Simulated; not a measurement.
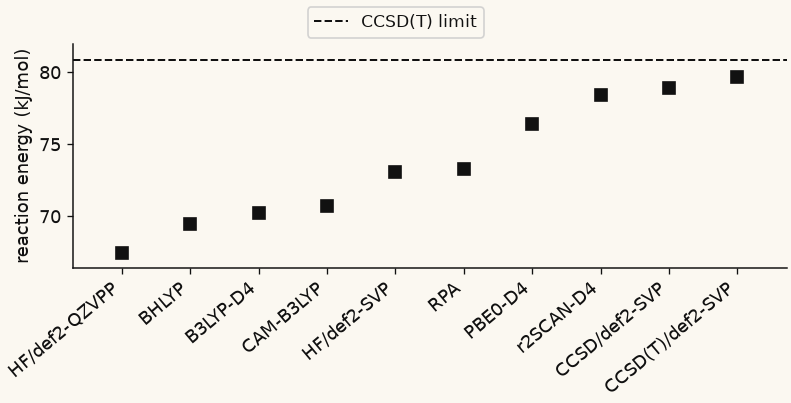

Electronic reaction energy of AlSiNH₄Se ([SeH][SiH]1[NH][AlH]1) + H₂Se ([SeH2]) → H₂Se₂ ([SeH][SeH]) + AlSiNH₄ ([NH]1[AlH][SiH2]1) (SMILES in brackets) at several levels (functionals in def2-TZVPP unless a basis is named), isolated molecules at PBE0-D4 triple-zeta geometries, minima by their frequencies, no zero-point or thermal terms. The line is frozen-core CCSD(T) at the basis limit (MP2 extrapolated from triple and quadruple zeta, plus CCSD(T) less MP2 in a smaller set). RPA holds a correlation term that converges slowly with the basis, so part of the distance to the limit is basis error. No dispersion term is added to BHLYP and CAM-B3LYP. The distance of HF/def2-SVP, CCSD/def2-SVP and CCSD(T)/def2-SVP to the limit includes basis error.

> Which level comes closest to the line (CCSD(T) limit), and which misses most?

Closest CCSD(T)/def2-SVP (79.6 kJ/mol), against 80.9 kJ/mol; farthest HF/def2-QZVPP (67.5 kJ/mol).

> Give the values.

```tsv
level	kJ/mol	less CCSD(T) limit
HF/def2-QZVPP	67.5	−13.4
BHLYP	69.4	−11.4
B3LYP-D4	70.2	−10.7
CAM-B3LYP	70.7	−10.2
HF/def2-SVP	73.0	−7.8
RPA	73.3	−7.6
PBE0-D4	76.4	−4.5
r2SCAN-D4	78.4	−2.5
CCSD/def2-SVP	78.9	−2.0
CCSD(T)/def2-SVP	79.6	−1.2
CCSD(T) limit	80.9	0.0
```

Caveats: no scalar relativity up to krypton; outer-core shells are correlated without core-valence functions, which makes the correlated values less sure.
